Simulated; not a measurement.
# Run report: Ba₈Li₈F₂₄O (charge +1), single-point calculation (part 1 of 2)

- system: Ba₈Li₈F₂₄O (defect cell, 41 atoms in the cell, total charge +1)
- method: DFT, HSE06, PAW, plane waves (unnamed code)

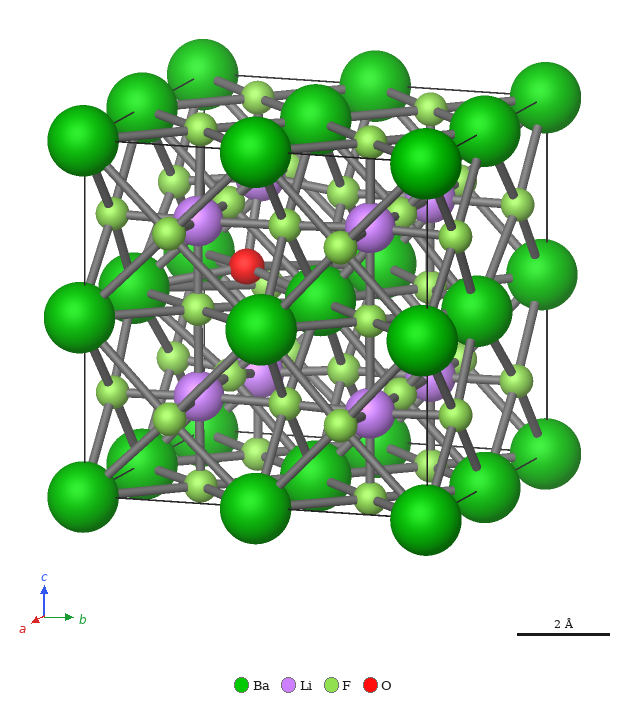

**Figure 1.** The input geometry (ball-and-stick view of the cell of the calculation, seen slightly off an axis).

### Key numbers

- outcome: converged
- electrons treated: 277
- free energy: −69309.7756 eV
- Fermi energy: 4.885 eV
- net moment of the cell: 1.00 μB
- largest force (length of the vector): 1.705 eV/Å
- hardware: 8 threads of Arm Neoverse-V2, 16 GiB of memory available, shared host
- wall time: 3.8 min (CPU time 27 min)
- peak memory: 2.3 GiB

The program warns: the state was not tested for a lower one. The k-point mesh is coarse for a cell of this size, so the results may not be converged.

### Input
```yaml
crystal:
  lattice:
    - [7.917162, 0.000000, 0.000000]
    - [0.000000, 7.917162, 0.000000]
    - [0.000000, 0.000000, 7.917162]
  atoms:
    - { symbol: Ba, position: [0.991462, 0.992744, 0.994170], spin: 0.2 }
    - { symbol: Ba, position: [0.984324, 0.979629, 0.495429], spin: 0.2 }
    - { symbol: Ba, position: [0.991458, 0.495960, 0.994366] }
    - { symbol: Ba, position: [0.982356, 0.508932, 0.495308] }
    - { symbol: Ba, position: [0.492705, 0.990738, 0.992969] }
    - { symbol: Ba, position: [0.508339, 0.972655, 0.489396] }
    - { symbol: Ba, position: [0.492931, 0.497432, 0.992898] }
    - { symbol: Ba, position: [0.506021, 0.515741, 0.489465] }
    - { symbol: Li, position: [0.243241, 0.244121, 0.219677], spin: 0.2 }
    - { symbol: Li, position: [0.233328, 0.244911, 0.770616], spin: 0.2 }
    - { symbol: Li, position: [0.241333, 0.744277, 0.241852] }
    - { symbol: Li, position: [0.242257, 0.744046, 0.743417] }
    - { symbol: Li, position: [0.742667, 0.244211, 0.246841] }
    - { symbol: Li, position: [0.749480, 0.244005, 0.740526] }
    - { symbol: Li, position: [0.746220, 0.744129, 0.232858] }
    - { symbol: Li, position: [0.744573, 0.744250, 0.752945] }
    - { symbol: F, position: [0.252388, 0.243946, 0.994314] }
    - { symbol: F, position: [0.241731, 0.744964, 0.991917] }
    - { symbol: F, position: [0.244484, 0.743870, 0.493237] }
    - { symbol: F, position: [0.729614, 0.244281, 0.993702] }
    - { symbol: F, position: [0.751451, 0.243853, 0.493763] }
    - { symbol: F, position: [0.744742, 0.744064, 0.992939] }
    - { symbol: F, position: [0.748462, 0.744009, 0.492796] }
    - { symbol: F, position: [0.176910, 0.245933, 0.456866], spin: 0.2 }
    - { symbol: F, position: [0.995054, 0.244636, 0.749950] }
    - { symbol: F, position: [0.992250, 0.744168, 0.243386], spin: 0.2 }
    - { symbol: F, position: [0.992296, 0.743993, 0.743176] }
    - { symbol: F, position: [0.487337, 0.244671, 0.259834] }
    - { symbol: F, position: [0.494224, 0.242877, 0.744409] }
    - { symbol: F, position: [0.495380, 0.744044, 0.239085] }
    - { symbol: F, position: [0.494390, 0.744729, 0.745567] }
    - { symbol: F, position: [0.243754, 0.995756, 0.245548], spin: 0.2 }
    - { symbol: F, position: [0.239630, 0.997888, 0.740004] }
    - { symbol: F, position: [0.243867, 0.493073, 0.244189] }
    - { symbol: F, position: [0.240489, 0.490952, 0.740890] }
    - { symbol: F, position: [0.742612, 0.992352, 0.242003], spin: 0.2 }
    - { symbol: F, position: [0.743940, 0.992325, 0.743642] }
    - { symbol: F, position: [0.742076, 0.496022, 0.242465] }
    - { symbol: F, position: [0.742567, 0.495834, 0.743311] }
    - { symbol: F, position: [0.990449, 0.244276, 0.228800], spin: 0.2 }
    - { symbol: O, position: [0.339808, 0.242847, 0.536318], spin: 0.2 }
  symmetry: { detect: false }
kpoints:
  mp_grid: { grid: [1, 1, 1], shift: [0.25, 0.25, 0.25] }
hamiltonian:
  xc: hse06
total_charge: 1
magnetization:
  spin_polarized: true
scf:
  occupations: { method: fermi_dirac, width: 0.01 }
output:
  forces: true
  eigenvalues: true
  populations: true
  charged_corrections: { epsilon: 12 }
  eigenstates: { kpoints: [[0.25, 0.25, 0.25]], e_range: [-6.0, 6.0], localisation: true }
  write_density: true
  write_potential: true
  elf: true
  volumetric_format: npy
```

Launch command:
```bash
dft run in.yaml --threads 8 --pin off --max-ram 15200MiB --runs-dir r --events-out ev --progress --plain
```

### Output
```
Pseudopotentials: kind: paw
Functional definition: HSE06
  parameter a = 0.25
  parameter omega = 0.11/bohr
  exchange = pbe_x - a*pbe_x_sr(omega) + a*exact_x_sr(omega)
  correlation = pbe_c
Crystal: 41 atoms, lattice volume = 496.259 Å³
Basis set: ecut = 420 eV, 9771 PW (Γ), exchange–correlation on 108×108×108 points (8 copies of the dense FFT grid, shifted against one another)
Bands: 181, of which v1, the nominal top of the filled ones, is band 139 counted from 1 (138 counted from 0)
Symmetry: 1 space group operations
k-points: 1
Non-local potential: Ba, projectors of the file, l = 0: 3, l = 1: 2, l = 2: 2, l = 3: 2
Non-local potential: Li, projectors of the file, l = 0: 3, l = 1: 2, l = 2: 1
Non-local potential: F, projectors of the file, l = 0: 2, l = 1: 2, l = 2: 1
Non-local potential: O, projectors of the file, l = 0: 2, l = 1: 2, l = 2: 1
PAW form: soft (Blöchl's): semilocal exchange-correlation on the pseudo side does not see the compensation charge
PAW frozen core: Ba, regenerated for the run's functional, and the local potential with it (the file was generated under x = pbe(κ = 0.804, μ = 0.2195149727645171), c = pbe(β = 0.06672455060314922))
PAW frozen core: F, regenerated for the run's functional, and the local potential with it (the file was generated under x = pbe(κ = 0.804, μ = 0.2195149727645171), c = pbe(β = 0.06672455060314922))
PAW frozen core: O, regenerated for the run's functional, and the local potential with it (the file was generated under x = pbe(κ = 0.804, μ = 0.2195149727645171), c = pbe(β = 0.06672455060314922))
PAW one-centre angular grid: Ba, 194 points (default); XC on 64 Gauss nodes
PAW one-centre angular grid: Li, 110 points (default); XC on 96 Gauss nodes
PAW one-centre angular grid: F, 110 points (default); XC on 64 Gauss nodes
PAW one-centre angular grid: O, 110 points (default); XC on 96 Gauss nodes
Initial density: superposition of atomic densities (chi_scale 0.1, normalization cell, long waves kept (reshape's long-wave potential 0.17 eV rms))
Starting moments: Σ|m| = 2 μB on 10 of 41 sites
Initial wavefunctions: pseudopotential atomic-orbital guess
Functional: x = pbe(κ = 0.804, μ = 0.2195149727645171), c = pbe(β = 0.06672455060314922), warm-up for x = pbe(κ = 0.804, μ = 0.2195149727645171) + 0.25 (exact − pbe) at short range (hse, ω = 0.20786987370883472 Å⁻¹), c = pbe(β = 0.06672455060314922); HSE06 as pw.x's `hse` composes it (authors' and Libxc's form: `xc: wpbeh`)
iter 1 solved again at ethr=2.99e-2 eV; its pass at ethr=1.00e-1 eV (dr2=8.28e1 eV) is discarded
SCF iter   1: F=—  HF=-69297.880168 eV  |F-HF|=—  |Δ(HF+E_count)|=         —  Δρ=6.46e-2 (↑6.20e-2 ↓6.46e-2)  dr2=8.38e1  dr2_m=7.05e-1  M=1.000 μB ∫|m|=1.156 μB  β_m=0.30  ethr=2.99e-2  ⟨swp⟩=3.0  Hψ=2058  notcnv=0
preconditioner: auto → none  [insulator: Δε(μ)=0.249 eV  Ē_g=14.133 eV  σ=0.010 eV  W_gap=1.00  n_scr=122 (ndim 8)  ℏωp=26.1 eV  f_vac=0.000  D(μ)=0.00/eV (n_scr^D=0)]
SCF iter   2: F=—  HF=-69275.747884 eV  |F-HF|=—  |Δ(HF+E_count)|=    2.21e1  Δρ=3.09e-2 (↑2.32e-2 ↓3.09e-2)  dr2=9.57e0  dr2_m=5.49e-1  M=1.000 μB ∫|m|=1.128 μB  β_m=0.30  ethr=2.99e-2  ⟨swp⟩=8.5  Hψ=1117  notcnv=0
SCF iter   3: F=—  HF=-69274.235727 eV  |F-HF|=—  |Δ(HF+E_count)|=    1.51e0  Δρ=1.57e-2 (↑1.57e-2 ↓1.51e-2)  dr2=2.76e0  dr2_m=1.68e-1  M=1.000 μB ∫|m|=1.090 μB  β_m=0.30  ethr=3.46e-3  ⟨swp⟩=8.0  Hψ=935  notcnv=0  defer=1
SCF iter   4: F=—  HF=-69274.025345 eV  |F-HF|=—  |Δ(HF+E_count)|=   2.10e-1  Δρ=1.22e-2 (↑8.37e-3 ↓1.22e-2)  dr2=9.21e-1  dr2_m=1.79e-1  M=1.000 μB ∫|m|=1.089 μB  β_m=0.30  ethr=9.96e-4  ⟨swp⟩=7.0  Hψ=891  notcnv=0
SCF iter   5: F=—  HF=-69274.097406 eV  |F-HF|=—  |Δ(HF+E_count)|=   7.21e-2  Δρ=5.42e-3 (↑5.00e-3 ↓5.42e-3)  dr2=1.60e-1  dr2_m=6.05e-2  M=1.000 μB ∫|m|=1.076 μB  β_m=0.30  ethr=3.32e-4  ⟨swp⟩=7.0  Hψ=1017  notcnv=0
SCF iter   6: F=—  HF=-69274.144048 eV  |F-HF|=—  |Δ(HF+E_count)|=   4.66e-2  Δρ=4.45e-3 (↑3.36e-3 ↓4.45e-3)  dr2=5.48e-2  dr2_m=5.06e-2  M=1.000 μB ∫|m|=1.075 μB  β_m=0.30  ethr=5.78e-5  ⟨swp⟩=6.0  Hψ=862  notcnv=0
SCF iter   7: F=—  HF=-69274.165947 eV  |F-HF|=—  |Δ(HF+E_count)|=   2.19e-2  Δρ=2.61e-3 (↑2.41e-3 ↓2.61e-3)  dr2=1.14e-2  dr2_m=2.29e-2  M=1.000 μB ∫|m|=1.073 μB  β_m=0.30  ethr=1.98e-5  ⟨swp⟩=6.5  Hψ=886  notcnv=0  defer=1
SCF iter   8: F=—  HF=-69274.178991 eV  |F-HF|=—  |Δ(HF+E_count)|=   1.30e-2  Δρ=1.87e-3 (↑1.70e-3 ↓1.87e-3)  dr2=2.42e-3  dr2_m=1.38e-2  M=1.000 μB ∫|m|=1.072 μB  β_m=0.30  ethr=4.13e-6  ⟨swp⟩=8.0  Hψ=1198  notcnv=0  defer=1
Mixer restart at iter 8: flushing history
spin-set hold released at iteration 8 (site moments contracting): the magnetisation degrees of freedom join the quasi-Newton model from the next iteration; the mixer history was flushed
SCF iter   9: F=—  HF=-69274.182167 eV  |F-HF|=—  |Δ(HF+E_count)|=   3.18e-3  Δρ=1.49e-3 (↑1.28e-3 ↓1.49e-3)  dr2=1.47e-3  dr2_m=8.36e-3  M=1.000 μB ∫|m|=1.071 μB  β_m=0.54  ethr=8.74e-7  ⟨swp⟩=5.5  Hψ=956  notcnv=0
SCF iter  10: F=—  HF=-69274.186173 eV  |F-HF|=—  |Δ(HF+E_count)|=   4.01e-3  Δρ=1.11e-3 (↑8.10e-4 ↓1.11e-3)  dr2=5.98e-3  dr2_m=2.80e-3  M=1.000 μB ∫|m|=1.071 μB  β_m=0.60  ethr=5.30e-7  ⟨swp⟩=5.0  Hψ=1104  notcnv=0
SCF iter  11: F=—  HF=-69274.186768 eV  |F-HF|=—  |Δ(HF+E_count)|=   5.95e-4  Δρ=2.92e-4 (↑1.58e-4 ↓2.92e-4)  dr2=7.15e-4  dr2_m=6.38e-5  M=1.000 μB ∫|m|=1.072 μB  β_m=0.50  ethr=5.30e-7  ⟨swp⟩=6.0  Hψ=1044  notcnv=0
SCF iter  12: F=—  HF=-69274.186643 eV  |F-HF|=—  |Δ(HF+E_count)|=   1.25e-4  Δρ=1.23e-4 (↑1.23e-4 ↓9.83e-5)  dr2=8.10e-5  dr2_m=3.07e-5  M=1.000 μB ∫|m|=1.072 μB  β_m=0.54  ethr=2.58e-7  ⟨swp⟩=3.5  Hψ=738  notcnv=0  defer=2
SCF iter  13: F=—  HF=-69274.186653 eV  |F-HF|=—  |Δ(HF+E_count)|=   1.02e-5  Δρ=7.60e-5 (↑5.40e-5 ↓7.60e-5)  dr2=4.44e-5  dr2_m=7.52e-6  M=1.000 μB ∫|m|=1.072 μB  β_m=0.46  ethr=2.92e-8  ⟨swp⟩=4.0  Hψ=793  notcnv=0
iter 14 solved again at ethr=6.24e-10 eV; its pass at ethr=1.60e-8 eV (dr2=1.73e-6 eV) is discarded
SCF iter  14: F=-69274.186646 eV  HF=-69274.186647 eV  |F-HF|=8.55e-7  |Δ(HF+E_count)|=   6.25e-6  Δρ=2.38e-5 (↑1.96e-5 ↓2.38e-5)  dr2=1.78e-6  dr2_m=1.70e-6  M=1.000 μB ∫|m|=1.072 μB  ethr=6.24e-10  ⟨swp⟩=4.0  Hψ=1466  notcnv=0
SCF 1 stopped early in 14 iterations: F = -69274.186646 eV  dr2 = 1.78e-6
  greatest PAW one-centre occupation: 1.000 electrons in one spin orbital (limit 2), on the Li atom at site 9 (counted from 0), in its partial waves of l = 0
Initial density: handed on by an earlier stage of this run
Starting moments: Σ|m| = 2 μB on 10 of 41 sites; this step starts from the density that it was given
Initial wavefunctions: those handed on with the density
Functional: x = pbe(κ = 0.804, μ = 0.2195149727645171) + 0.25 (exact − pbe) at short range (hse, ω = 0.20786987370883472 Å⁻¹), c = pbe(β = 0.06672455060314922); HSE06 as pw.x's `hse` composes it (authors' and Libxc's form: `xc: wpbeh`)
Exchange kernel: α = 0.2500, screened, ω = 0.2079 Å⁻¹, Wigner–Seitz truncation, v(0) = 771.9244 eV·Å³, q-mesh 1×1×1, nearest image of the exchange supercell L = 7.92 Å, pair-density grid 40×40×40, without the augmentation charges, whose exchange is taken in its separable form (sized by the pseudopotential files, 54×54×54 at the most)
Frozen-core exchange: fock
SCF iter   1: F=—  HF=-69309.913857 eV  |F-HF|=—  |Δ(HF+E_count)|=         —  Δρ=8.91e-3 (↑4.73e-3 ↓8.91e-3)  dr2=9.77e-1  dr2_m=5.22e-2  M=1.000 μB ∫|m|=1.121 μB  β_m=0.30  ethr=6.42e-9  ⟨swp⟩=17.0  Hψ=3140  notcnv=0
preconditioner: auto → none  [insulator: Δε(μ)=2.424 eV  Ē_g=19.672 eV  σ=0.010 eV  W_gap=1.00  n_scr=122 (ndim 8)  ℏωp=26.8 eV  f_vac=0.000  D(μ)=0.00/eV (n_scr^D=0)]
SCF iter   2: F=—  HF=-69309.804757 eV  |F-HF|=—  |Δ(HF+E_count)|=   1.09e-1  Δρ=5.45e-3 (↑3.22e-3 ↓5.45e-3)  dr2=1.97e-1  dr2_m=3.81e-2  M=1.000 μB ∫|m|=1.117 μB  β_m=0.38  ethr=6.42e-9  ⟨swp⟩=11.0  Hψ=2179  notcnv=0
hybrid outer 1: dexx = +1.703e-1 eV, tail = 3.56e-4 eV
preconditioner: auto → none  [insulator: Δε(μ)=2.157 eV  Ē_g=19.515 eV  σ=0.010 eV  W_gap=1.00  n_scr=122 (ndim 8)  ℏωp=26.8 eV  f_vac=0.001  D(μ)=0.00/eV (n_scr^D=0)]
SCF iter   6: F=—  HF=-69309.775612 eV  |F-HF|=—  |Δ(HF+E_count)|=   3.31e-7  Δρ=1.12e-5 (↑5.59e-6 ↓1.12e-5)  dr2=5.48e-7  dr2_m=1.54e-7  M=1.000 μB ∫|m|=1.124 μB  β_m=0.75  ethr=4.29e-10  ⟨swp⟩=5.0  Hψ=854  notcnv=0
SCF iter   7: F=—  HF=-69309.775612 eV  |F-HF|=—  |Δ(HF+E_count)|=   1.84e-7  Δρ=7.89e-6 (↑3.43e-6 ↓7.89e-6)  dr2=4.34e-7  dr2_m=6.42e-8  M=1.000 μB ∫|m|=1.124 μB  β_m=0.79  ethr=1.70e-10  ⟨swp⟩=4.5  Hψ=920  notcnv=0
SCF iter   8: F=—  HF=-69309.775612 eV  |F-HF|=—  |Δ(HF+E_count)|=   5.84e-9  Δρ=3.91e-6 (↑2.26e-6 ↓3.91e-6)  dr2=8.70e-8  dr2_m=1.74e-8  M=1.000 μB ∫|m|=1.124 μB  β_m=0.89  ethr=1.38e-10  ⟨swp⟩=4.0  Hψ=795  notcnv=0
SCF iter   9: F=—  HF=-69309.775612 eV  |F-HF|=—  |Δ(HF+E_count)|=   1.64e-7  Δρ=4.49e-6 (↑2.19e-6 ↓4.49e-6)  dr2=1.92e-7  dr2_m=1.05e-8  M=1.000 μB ∫|m|=1.124 μB  β_m=0.75  ethr=2.34e-11  ⟨swp⟩=4.5  Hψ=1143  notcnv=0
SCF iter  10: F=—  HF=-69309.775612 eV  |F-HF|=—  |Δ(HF+E_count)|=   1.90e-8  Δρ=1.36e-6 (↑7.75e-7 ↓1.36e-6)  dr2=5.56e-9  dr2_m=3.78e-9  M=1.000 μB ∫|m|=1.124 μB  β_m=0.88  ethr=2.34e-11  ⟨swp⟩=4.0  Hψ=831  notcnv=0
SCF iter  11: F=—  HF=-69309.775612 eV  |F-HF|=—  |Δ(HF+E_count)|=   1.50e-8  Δρ=1.03e-6 (↑1.03e-6 ↓8.09e-7)  dr2=1.10e-8  dr2_m=8.06e-10  M=1.000 μB ∫|m|=1.124 μB  β_m=0.88  ethr=4.04e-12 (applied; sched 1.38e-12)  ⟨swp⟩=4.5  Hψ=906  notcnv=0
SCF iter  12: F=—  HF=-69309.775612 eV  |F-HF|=—  |Δ(HF+E_count)|=   2.71e-9  Δρ=5.41e-7 (↑2.94e-7 ↓5.41e-7)  dr2=1.99e-9  dr2_m=2.96e-10  M=1.000 μB ∫|m|=1.124 μB  β_m=0.80  ethr=3.54e-12 (applied; sched 1.38e-12)  ⟨swp⟩=4.0  Hψ=807  notcnv=0
SCF iter  13: F=—  HF=-69309.775612 eV  |F-HF|=—  |Δ(HF+E_count)|=  8.73e-11  Δρ=2.10e-7 (↑2.10e-7 ↓1.89e-7)  dr2=3.14e-10  dr2_m=7.41e-11  M=1.000 μB ∫|m|=1.124 μB  β_m=0.72  ethr=2.88e-12 (applied; sched 1.00e-12)  ⟨swp⟩=3.0  Hψ=649  notcnv=0
SCF iter  14: F=-69309.775612 eV  HF=-69309.775612 eV  |F-HF|=2.04e-10  |Δ(HF+E_count)|=  1.16e-10  Δρ=1.63e-7 (↑8.27e-8 ↓1.63e-7)  dr2=2.35e-10  dr2_m=1.95e-11  M=1.000 μB ∫|m|=1.124 μB  ethr=2.81e-12 (applied; sched 1.00e-12)  ⟨swp⟩=2.5  Hψ=640  notcnv=0
SCF 3 converged in 14 iterations: F = -69309.775612 eV  dr2 = 2.35e-10
  Residual-converged pass: ⟨swp⟩=3.5  Hψ=913  notcnv=0  max |occ|·‖R‖ = 2.5e-7 eV (tolerance 2.7e-7 eV)  dr2=2.68e-10  dr2_m=2.24e-11  dr2_onsite=1.51e-11  max |Δocc| = 0.0e0
hybrid outer 2: dexx = +5.431e-5 eV, tail = 1.61e-7 eV, Δε = 6.28e-3 eV (about 3.94e-4 eV left of the loop's levels), ΔF = 3.01e-2 eV/Å (tail 3.72e-3)
```
